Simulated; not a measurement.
**Run report: TaCl₃F₃, geometry relaxation**

System: TaCl₃F₃, multiplicity 2.
Method: UKS PBE/def2-SVP.

The input holds or restrains some coordinates. It belongs to a series of runs on one base structure; here: pulled along the bonds that form and break, towards end A. Figures and captions count atoms from 1; the log counts them from 0 in places.

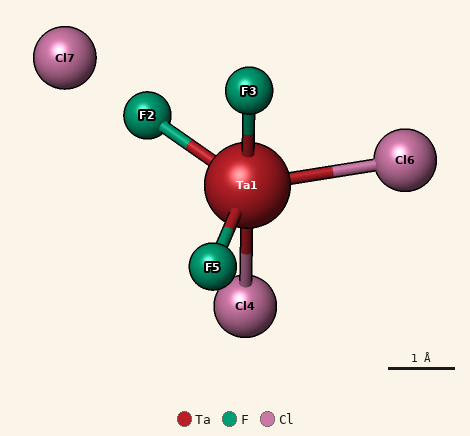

The starting structure (ball-and-stick view, seen at a tilt; atoms are numbered from 1 in the order of the input). Sticks mark near contacts. Bond lengths as drawn: Cl–Ta 2.47 Å and F–Ta 1.93 to 2.18 Å.

Input file
```yaml
crystal:
  periodic: [false, false, false]
  atoms:
    - { symbol: Ta, position_ang: [0.0, 0.0, 0.0] }
    - { symbol: F, position_ang: [2.18, 0.0, 0.0] }
    - { symbol: F, position_ang: [0.0, 0.0, 1.93] }
    - { symbol: Cl, position_ang: [0.0, 0.0, -2.47] }
    - { symbol: F, position_ang: [-0.965, 1.6714, 0.0] }
    - { symbol: Cl, position_ang: [-1.235, -2.139, 0.0] }
    - { symbol: Cl, position_ang: [3.98, 0.0, 0.0] }
magnetization:
  spin_polarized: true
  initial_magnetization: 1
basis:
  gaussian: { orbitals: def2-SVP }
hamiltonian:
  xc: pbe
relax:
  f_tol: 0.15
  max_steps: 25
  restrain:
    - { distance: [1, 6], at: 2.7, k: 30.0 }
    - { distance: [0, 1], at: 1.93, k: 30.0 }
output:
  orbitals: {}
```

Hardware: 4 threads of Arm Neoverse V1, 24 GiB of memory available, shared host.

Run as:
```bash
dft run input.yaml --threads 4 --pin off --max-ram 5120MiB --backend cpu --events-out ev --progress --plain --runs-dir out
```

What the program printed
```
The last accepted step is kept in [file] (removed where the run ends without a failure and the disk answers)
Engine: dft, aarch64-unknown-linux-gnu
Functional definition: PBE
  parameter kappa = 0.804
  parameter beta = 0.06672455060314922
  exchange = pbe_x(kappa = kappa, mu = beta*pi^2/3)
  correlation = pbe_c(beta = beta)
1333 factors; their error is unknown
mean field evaluation 1: about -47226.9542 eV, gradient 4.4e1 eV
mean field evaluation 2: about -46888.5253 eV, gradient 2.4e2 eV
mean field evaluation 4: about -47219.0054 eV, gradient 5.7e1 eV
mean field evaluation 8: about -47234.9879 eV, gradient 1.1e-1 eV
mean field evaluation 16: about -47231.9923 eV, gradient 1.3e1 eV
mean field evaluation 32: about -47234.5550 eV, gradient 2.8e0 eV
mean field -47234.98792198 eV, -1735.8537891082 hartree, gradient 2.1e-5 eV, S^2 0.752564; 4 other end points of the search recorded, 0 dependent functions left out
the calculation of the forces begins
reference -47234.98798407 eV, -1735.8537913897 hartree; 46, 45 occupied and 82, 83 virtual orbitals, 1333 factors
relax step   1: F+E_penalty+E_count = -47234.98792198 eV  Δ(F+E_penalty+E_count) = +0.000e0 eV  max|allowed force component| = 6.738e0 eV/Å  E_restraint = 13.08750000 eV  max|allowed force component, restraints' pulls added| = 4.124e1 eV/Å  Δτ_max = 0.0000 Å  (126 SCF iters, accepted)
  distance F 1 - Cl 6 = 1.8000 Å
  distance Ta 0 - F 1 = 2.1800 Å
these checks for a lower state are left out or cut short: starts, cluster_reference, orbital_swaps, neighbouring_geometries, increment
1333 factors; their error is unknown
mean field -47236.69741606 eV, -1735.9166118566 hartree, gradient 2.1e-5 eV, S^2 0.751479; 0 other end points of the search recorded, 0 dependent functions left out
the calculation of the forces begins
reference -47236.69747841 eV, -1735.9166141480 hartree; 46, 45 occupied and 82, 83 virtual orbitals, 1333 factors
relax step   2: F+E_penalty+E_count = -47236.69741606 eV  Δ(F+E_penalty+E_count) = -1.709e0 eV  max|allowed force component| = 3.743e0 eV/Å  E_restraint = 4.81944034 eV  max|allowed force component, restraints' pulls added| = 2.244e1 eV/Å  Δτ_max = 0.1909 Å  (47 SCF iters, accepted)
  distance F 1 - Cl 6 = 2.1363 Å
  distance Ta 0 - F 1 = 1.9894 Å
these checks for a lower state are left out or cut short: starts, cluster_reference, orbital_swaps, neighbouring_geometries, increment
1333 factors; their error is unknown
mean field -47237.28290602 eV, -1735.9381282157 hartree, gradient 5.4e-6 eV, S^2 0.751517; 0 other end points of the search recorded, 0 dependent functions left out
the calculation of the forces begins
reference -47237.28296870 eV, -1735.9381305192 hartree; 46, 45 occupied and 82, 83 virtual orbitals, 1333 factors
relax step   3: F+E_penalty+E_count = -47237.28290602 eV  Δ(F+E_penalty+E_count) = -5.855e-1 eV  max|allowed force component| = 1.431e0 eV/Å  E_restraint = 0.65822136 eV  max|allowed force component, restraints' pulls added| = 6.055e0 eV/Å  Δτ_max = 0.1949 Å  (54 SCF iters, accepted)
  distance F 1 - Cl 6 = 2.5081 Å
  distance Ta 0 - F 1 = 1.8460 Å
these checks for a lower state are left out or cut short: starts, cluster_reference, orbital_swaps, neighbouring_geometries, increment
1333 factors; their error is unknown
mean field evaluation 64: about -47237.3710 eV, gradient 6.0e-4 eV
mean field -47237.37099403 eV, -1735.9413653907 hartree, gradient 2.3e-6 eV, S^2 0.751531; 0 other end points of the search recorded, 0 dependent functions left out
the calculation of the forces begins
reference -47237.37105742 eV, -1735.9413677200 hartree; 46, 45 occupied and 82, 83 virtual orbitals, 1333 factors
relax step   4: F+E_penalty+E_count = -47237.37099403 eV  Δ(F+E_penalty+E_count) = -8.809e-2 eV  max|allowed force component| = 1.026e0 eV/Å  E_restraint = 0.00912974 eV  max|allowed force component, restraints' pulls added| = 3.025e-1 eV/Å  Δτ_max = 0.1930 Å  (76 SCF iters, accepted)
  distance F 1 - Cl 6 = 2.6949 Å
  distance Ta 0 - F 1 = 1.9059 Å
these checks for a lower state are left out or cut short: starts, cluster_reference, orbital_swaps, neighbouring_geometries, increment
1333 factors; their error is unknown
mean field -47237.39552842 eV, -1735.9422670126 hartree, gradient 6.2e-6 eV, S^2 0.751529; 0 other end points of the search recorded, 0 dependent functions left out
the calculation of the forces begins
reference -47237.39559177 eV, -1735.9422693410 hartree; 46, 45 occupied and 82, 83 virtual orbitals, 1333 factors
relax step   5: F+E_penalty+E_count = -47237.39552842 eV  Δ(F+E_penalty+E_count) = -2.453e-2 eV  max|allowed force component| = 7.216e-1 eV/Å  E_restraint = 0.00726061 eV  max|allowed force component, restraints' pulls added| = 8.060e-2 eV/Å  Δτ_max = 0.1766 Å  (75 SCF iters, accepted)
  distance F 1 - Cl 6 = 2.7007 Å
  distance Ta 0 - F 1 = 1.9080 Å
1333 factors; their error is unknown
mean field evaluation 96: about -47231.1400 eV, gradient 4.3e1 eV
mean field evaluation 128: about -47227.9982 eV, gradient 2.2e1 eV
mean field evaluation 160: about -47237.1008 eV, gradient 5.1e0 eV
```

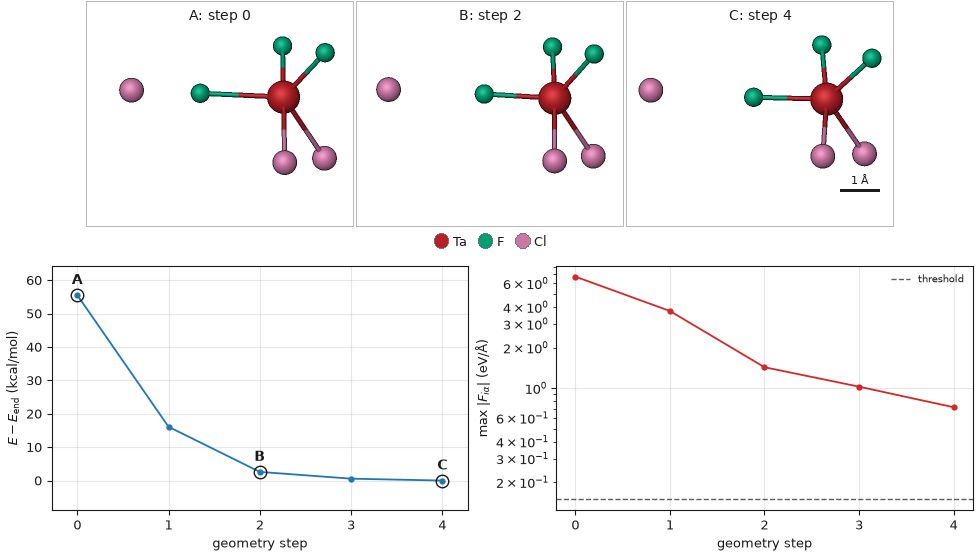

Frames of the restrained relaxation (ball-and-stick view, seen at a tilt) above the curves, on which the letters mark them (the first geometry is step 0 here and step 1 in the log).

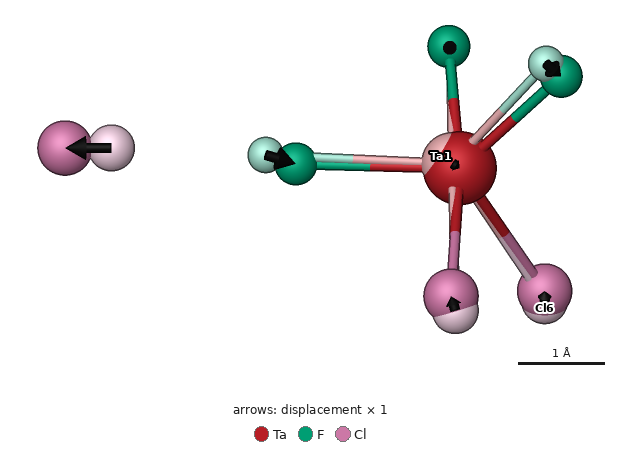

Start (faint) and end (solid) with the displacements as black arrows, at true length (ball-and-stick view, seen at a tilt). The two geometries are laid on each other by the best rigid fit. After 4 geometry steps the energy has fallen by 55.5 kcal/mol. Largest force component: 6.7 eV/Å at the start, 0.72 eV/Å at the end. Cl7 moves most after the best rigid fit: 0.54 Å. Largest moves by element: Cl 0.54 Å, F 0.38 Å, Ta 0.10 Å. Among the contacts that change: Ta1–F2 2.180 → 1.908 Å, Ta1–Cl6 2.470 → 2.285 Å, Ta1–Cl4 2.470 → 2.339 Å, Ta1–F5 1.930 → 1.870 Å. Among the angles that change: F3–Ta1–Cl4 180.0° → 169.1°, Cl4–Ta1–Cl6 90.0° → 96.9°, F2–Ta1–F5 120.0° → 126.8°. (Atoms are counted from 1 in the order of the input.)

```
mean field -47237.39552842 eV, -1735.9422670126 hartree, gradient 6.2e-6 eV, S^2 0.751529; 9 other end points of the search recorded, 0 dependent functions left out
the calculation of the forces begins
reference -47237.39559177 eV, -1735.9422693410 hartree; 46, 45 occupied and 82, 83 virtual orbitals, 1333 factors
Total energy: -47237.39559177 eV, -1735.9422693410 hartree
Atom 0 at    -0.086125    -0.038663    -0.031776 Å, force     0.698884     0.050582    -0.035452 eV/Å
Atom 1 at     1.820618    -0.106390    -0.016105 Å, force    -0.721604    -0.020692     0.075106 eV/Å
Atom 2 at     0.028132     0.105561     1.854772 Å, force     0.022885     0.047542    -0.044808 eV/Å
Atom 3 at     0.058289     0.123166    -2.360875 Å, force    -0.043684    -0.011210    -0.003241 eV/Å
Atom 4 at    -1.153512     1.496367    -0.014981 Å, force     0.006622    -0.063024     0.040272 eV/Å
Atom 5 at    -1.227636    -2.016611     0.035300 Å, force     0.002914    -0.005718    -0.032532 eV/Å
Atom 6 at     4.520234    -0.031030    -0.006334 Å, force     0.033983     0.002520     0.000654 eV/Å
Dipole moment:    -0.237803    -0.144238    -0.011441 e Å
```

Trajectory as extended XYZ (Å, eV, eV/Å), 5 frames, from step=1 to step=5
```
7
Properties=species:S:1:pos:R:3:forces:R:3 step=1 energy=-47234.98792
Ta    0.0000    0.0000    0.0000   -0.4375  -0.3030  -0.6541
F     2.1800    0.0000    0.0000   -6.7376   0.0060   0.0693
F     0.0000    0.0000    1.9300    0.2480   0.0186  -1.4040
Cl    0.0000    0.0000   -2.4700    0.1871   0.0359   1.8769
F    -0.9650    1.6714    0.0000    1.0165  -1.7235   0.0500
Cl   -1.2350   -2.1390    0.0000    1.1781   1.9793   0.0638
Cl    3.9800    0.0000    0.0000    4.5454  -0.0133  -0.0019
7
Properties=species:S:1:pos:R:3:forces:R:3 step=2 energy=-47236.69742
Ta   -0.0003   -0.0100   -0.0126    0.4050  -0.2715  -0.4641
F     1.9891   -0.0002    0.0009   -3.7431  -0.0438   0.0355
F     0.0051   -0.0001    1.9065    0.0855   0.0131  -1.0032
Cl    0.0039    0.0006   -2.4366    0.0738   0.0345   1.3569
F    -0.9497    1.6454    0.0005    0.6720  -1.3230   0.0272
Cl   -1.2134   -2.1031    0.0011    0.8954   1.5946   0.0498
Cl    4.1254   -0.0002    0.0000    1.6115  -0.0038  -0.0021
7
Properties=species:S:1:pos:R:3:forces:R:3 step=3 energy=-47237.28291
Ta   -0.0336   -0.0188   -0.0214   -1.4310  -0.4097  -0.3164
F     1.8121   -0.0035    0.0005    0.5905  -0.0595   0.0244
F     0.0011    0.0004    1.8881   -0.0243   0.0174  -0.5037
Cl    0.0020    0.0016   -2.4101    0.0012   0.0409   0.7326
F    -0.9442    1.6229    0.0009    0.1207  -0.4089   0.0186
Cl   -1.1976   -2.0700    0.0022    0.4440   0.8214   0.0448
Cl    4.3203    0.0000   -0.0003    0.2989  -0.0015  -0.0003
7
Properties=species:S:1:pos:R:3:forces:R:3 step=4 energy=-47237.37099
Ta   -0.0869   -0.0296   -0.0398    1.0263   0.1082   0.0554
F     1.8186   -0.0337   -0.0020   -0.8215  -0.0718  -0.0025
F    -0.0439    0.0007    1.8515    0.0347   0.0853   0.1206
Cl   -0.0277    0.0245   -2.3681    0.0073   0.0212  -0.1604
F    -1.0060    1.5932   -0.0063   -0.1565  -0.0296   0.0226
Cl   -1.2074   -2.0233    0.0229   -0.1355  -0.1134  -0.0349
Cl    4.5133    0.0005    0.0019    0.0452   0.0001  -0.0008
7
Properties=species:S:1:pos:R:3:forces:R:3 step=5 energy=-47237.39553
Ta   -0.0861   -0.0387   -0.0318    0.6989   0.0506  -0.0355
F     1.8206   -0.1064   -0.0161   -0.7216  -0.0207   0.0751
F     0.0281    0.1056    1.8548    0.0229   0.0475  -0.0448
Cl    0.0583    0.1232   -2.3609   -0.0437  -0.0112  -0.0032
F    -1.1535    1.4964   -0.0150    0.0066  -0.0630   0.0403
Cl   -1.2276   -2.0166    0.0353    0.0029  -0.0057  -0.0325
Cl    4.5202   -0.0310   -0.0063    0.0340   0.0025   0.0007
```

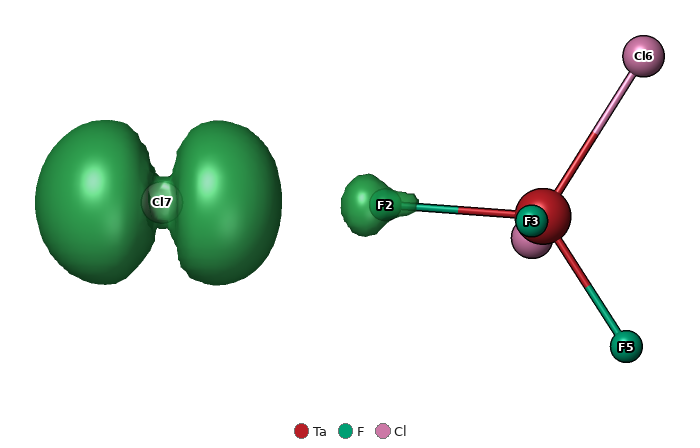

Isosurfaces of the spin density (α minus β) at +0.03 (green) and −0.03 e/Å³ (red), seen from the side. The unpaired spin (1 electron) lies mostly on Cl7 (about 1.0), in electrons by Hirshfeld's partition. Only one sign reaches the isovalue.

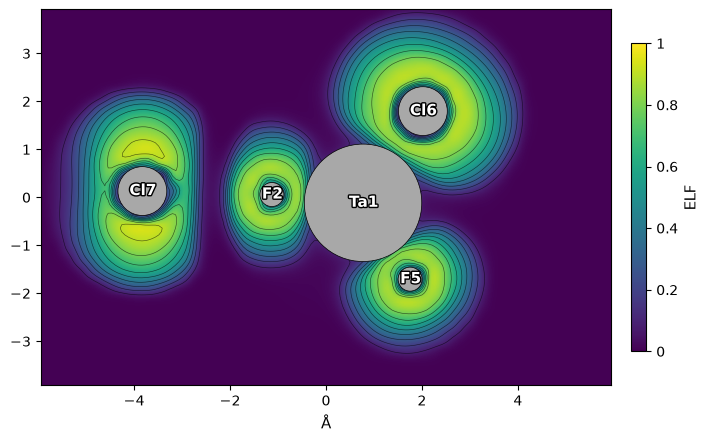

ELF on the plane of atoms F2, Ta1 and F5. Grey discs, where drawn, cover atomic cores. The section cuts through Ta, F and Cl sites. Cl7···F2 (2.70 Å): the ELF is only about 0.05 between them (a non-bonded, intermolecular contact). Ta–F (1.87 Å): the ELF peaks at about 0.80 in the valence shell of F, 0.5 Å from its nucleus, and drops to about 0.25 between the two atoms. Ta–Cl (2.28 Å): the ELF peaks at about 0.85 in the valence shell of Cl, 0.8 Å from its nucleus, and is about 0.40 at the midpoint.

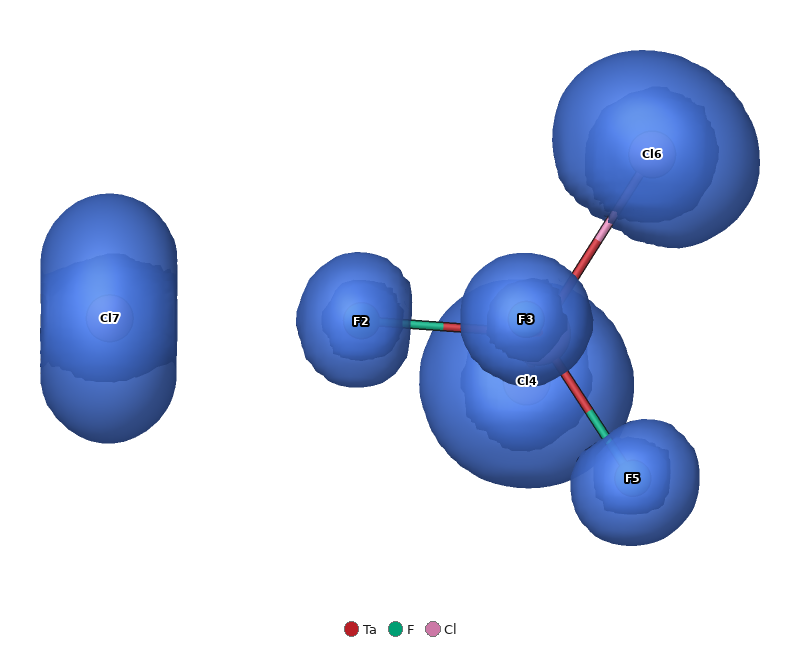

Isosurface of the electron localisation function at 0.8 (blue), seen from the side. Core shells and regions of very low density are left out. Along the contacts the grid gives the following. Cl7···F2 (2.70 Å): the ELF is only about 0.05 between them (a non-bonded, intermolecular contact). Ta–F (1.87 Å): the ELF peaks at about 0.80 in the valence shell of F, 0.5 Å from its nucleus, and drops to about 0.25 between the two atoms.

Key numbers

| quantity | value |
| --- | --- |
| outcome | converged under the restraints of the input |
| total energy | −47237.3956 eV |
| mean-field energy | −47237.3956 eV |
| ⟨S²⟩ | 0.752 |
| largest force (length of the vector) at the end, held atoms and coordinates included | 0.726 eV/Å |
| wall time | 40 s (CPU time 2.6 min) |
| peak memory | 0.37 GiB |
